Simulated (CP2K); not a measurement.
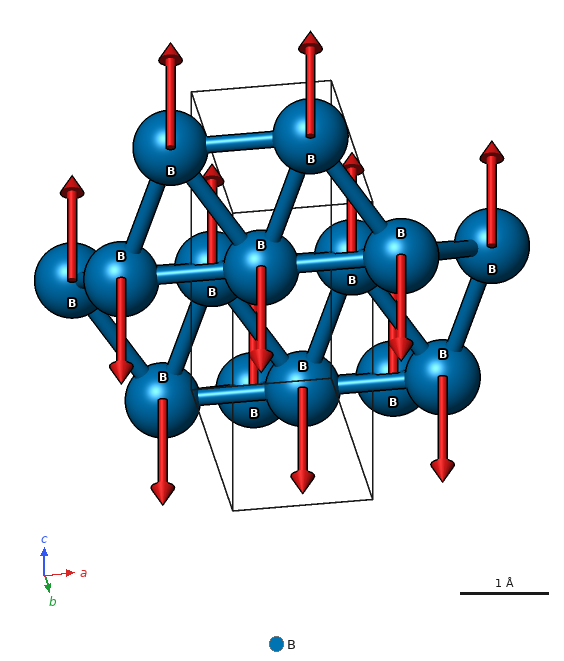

A relaxation of crystalline B (a generated structure, set up in Pmmn). The starting structure is drawn; red arrows show the displacements (the part carried along by the change of the cell is left out), 20 times their true length.

The picture is a ball-and-stick view of the cell of the calculation, seen from a free direction.

The run lets cell and atoms move.

Level of theory: Kohn-Sham DFT of a periodic cell, PBEsol, GTH-PBE with UZH-DZVP basis in CP2K 2026.2.

Input
```
&GLOBAL
  PROJECT b_vcrelax
  RUN_TYPE CELL_OPT
  PRINT_LEVEL LOW
&END GLOBAL
&FORCE_EVAL
  METHOD QS
  STRESS_TENSOR ANALYTICAL
  &DFT
    BASIS_SET_FILE_NAME BASIS_MOLOPT_UZH
    POTENTIAL_FILE_NAME POTENTIAL_UZH
    &MGRID
      CUTOFF 450
      REL_CUTOFF 60
      NGRIDS 5
    &END MGRID
    &QS
      METHOD GPW
      EPS_DEFAULT 1.0E-10
      EXTRAPOLATION USE_PREV_P
    &END QS
    &KPOINTS
      SCHEME MONKHORST-PACK 12 7 5
      GAMMA_CENTERED T
    &END KPOINTS
    &SCF
      SCF_GUESS ATOMIC
      EPS_SCF 1.0E-6
      MAX_SCF 100
      ADDED_MOS 10
      CHOLESKY OFF
      EPS_EIGVAL 1.0E-7
      &DIAGONALIZATION ON
        ALGORITHM STANDARD
      &END DIAGONALIZATION
      &MIXING ON
        METHOD BROYDEN_MIXING
        ALPHA 0.4
        BETA 1.5
        NBUFFER 8
      &END MIXING
      &SMEAR ON
        METHOD FERMI_DIRAC
        ELECTRONIC_TEMPERATURE [K] 580.226
      &END SMEAR
    &END SCF
    &XC
      &XC_FUNCTIONAL
        &GGA_X_PBE_SOL
        &END GGA_X_PBE_SOL
        &GGA_C_PBE_SOL
        &END GGA_C_PBE_SOL
      &END XC_FUNCTIONAL
    &END XC
    &PRINT
      &KPOINTS ON
      &END KPOINTS
      &MULLIKEN ON
        &EACH
          CELL_OPT 0
        &END EACH
        ADD_LAST NUMERIC
      &END MULLIKEN
      &MO ON
        ENERGIES T
        OCCUPATION_NUMBERS T
        &EACH
          QS_SCF 0
          CELL_OPT 0
        &END EACH
        ADD_LAST NUMERIC
      &END MO
    &END PRINT
  &END DFT
  &SUBSYS
    &CELL
      ABC 1.6245600000 2.8661500000 3.9144000000
      ALPHA_BETA_GAMMA 90.0000000000 90.0000000000 90.0000000000
      PERIODIC XYZ
    &END CELL
    &COORD
      SCALED
      B   0.0000000000 0.5000000000 0.6092600000
      B   0.5000000000 0.0000000000 0.3907400000
    &END COORD
    &KIND B
      BASIS_SET DZVP-MOLOPT-PBE-GTH-q3
      POTENTIAL GTH-PBE-q3
    &END KIND
    &PRINT
      &ATOMIC_COORDINATES ON
      &END ATOMIC_COORDINATES
      &CELL ON
      &END CELL
    &END PRINT
  &END SUBSYS
  &PRINT
    &FORCES ON
    &END FORCES
    &STRESS_TENSOR ON
    &END STRESS_TENSOR
  &END PRINT
&END FORCE_EVAL
&MOTION
  &CELL_OPT
    OPTIMIZER BFGS
    MAX_ITER 40
    MAX_FORCE [eV*angstrom^-1] 0.03
    RMS_FORCE [eV*angstrom^-1] 0.03
    MAX_DR 1.0E-2
    RMS_DR 1.0E-2
    EXTERNAL_PRESSURE [bar] 100000.0
    PRESSURE_TOLERANCE [bar] 200
    KEEP_SPACE_GROUP T
  &END CELL_OPT
  &PRINT
    &TRAJECTORY ON
    &END TRAJECTORY
    &CELL ON
    &END CELL
    &FORCES ON
    &END FORCES
    &STRESS ON
    &END STRESS
    &RESTART OFF
    &END RESTART
    &RESTART_HISTORY OFF
    &END RESTART_HISTORY
  &END PRINT
&END MOTION
```

Run as
```bash
OMP_NUM_THREADS=1 cp2k.psmp -i b_vcrelax.inp -o b_vcrelax.out
```

What happened in the run?

Answer. The largest moves relative to the cell, 0.070 Å, are those of B atoms. The volume changes by −17.7 %, with a 1.625 → 1.612 Å (−0.8 %), b 2.866 → 2.795 Å (−2.5 %), c 3.914 → 3.328 Å (−15.0 %). Near-neighbour distances that change, for instance: B–B 1.856 → 1.831 Å, B–B 1.625 → 1.612 Å. The space group stays Pmmn (No. 59). The energy rises by 19.2 meV per atom in 17 geometry steps. With the target pressure of 10 GPa, the enthalpy E + pV changes by −81.7 meV per atom. Largest force component: 0.024 eV/Å at the start, 0.00087 eV/Å at the end.

The PBEsol cell relaxation behind this (2 atoms in its input) took 5.1 min on one thread of Intel Xeon 6975P-C (Granite Rapids). The host was shared with other jobs, which can slow a run.
